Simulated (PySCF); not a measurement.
# C₂H₅F₂OSi₂ (doublet): what the fields show

The calculation's input:

```
{"job": {"kind": "epr", "basis": "pcH-1"}, "charge": 0, "multiplicity": 2}
F      0.719923     1.966171     1.345417
C      0.508214     1.113836     0.273710
C     -0.910635     0.917131    -0.024336
Si    -1.288268    -0.754212    -0.709291
F     -1.388526    -0.804055    -2.312574
O      0.153642    -1.481143    -0.348228
Si     1.297437    -0.675529     0.468316
H      1.033990     1.585562    -0.570013
H     -1.611824     1.581443     0.452288
H     -2.341049    -1.601394    -0.199128
H      2.543307    -0.782647    -0.271192
H      1.284987    -1.065850     1.869003
```

Command:

```sh
OMP_NUM_THREADS=1 python probes_run.py task.json out
```

Geometry: GFN2-xTB.

These are results of UKS B3LYP, pcH-1 on C F H O Si, non-relativistic, mean-field spin-orbit, GIAO (PySCF), not measurements.

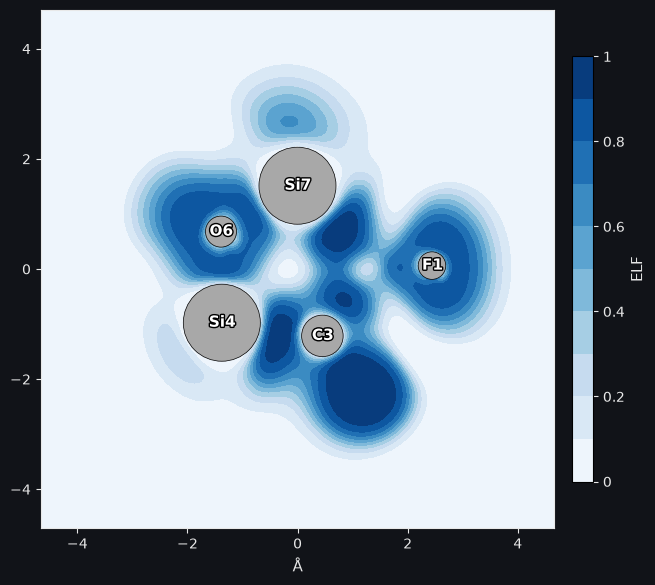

Figure 1. ELF on the plane of atoms Si4, O6 and Si7. Grey discs cover the atomic cores.

> What do the fields say about this system?

The plane passes through F, C, Si and O nuclei. Si–O (1.62 Å): the ELF peaks at about 0.85 between the atoms, as expected for a polar covalent bond. C–Si (1.85 Å): the ELF peaks at about 0.95 between the atoms; a covalent bond. The ELF also peaks beside F1 and O6, away from the bonds: non-bonding electrons, paired or unpaired.

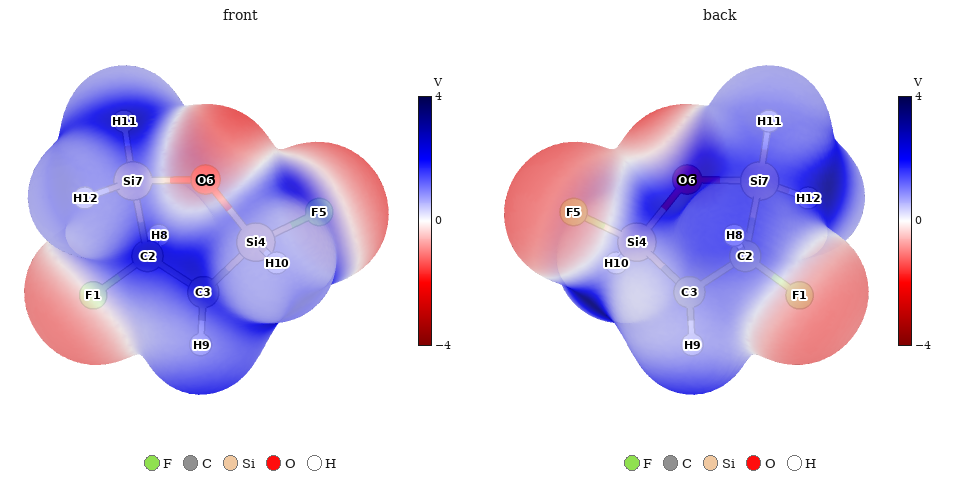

Figure 2. The electrostatic potential painted on the density surface at 0.004 e/bohr³, seen from the front and from behind; the colour scale runs from red (negative) to blue (positive).

> Where is the surface potential most negative and most positive?

The most negative region (about −1.3 V) lies over O6, the most positive (about +3.1 V) over Si4 and Si7. O6 is a likely acceptor of a hydrogen bond.

Cost: the PySCF run behind this (12 atoms in its input) took 65 s of wall time on one thread of Arm Neoverse V1, with a peak memory of 0.95 GiB. The host was shared with other jobs, which can slow a run.
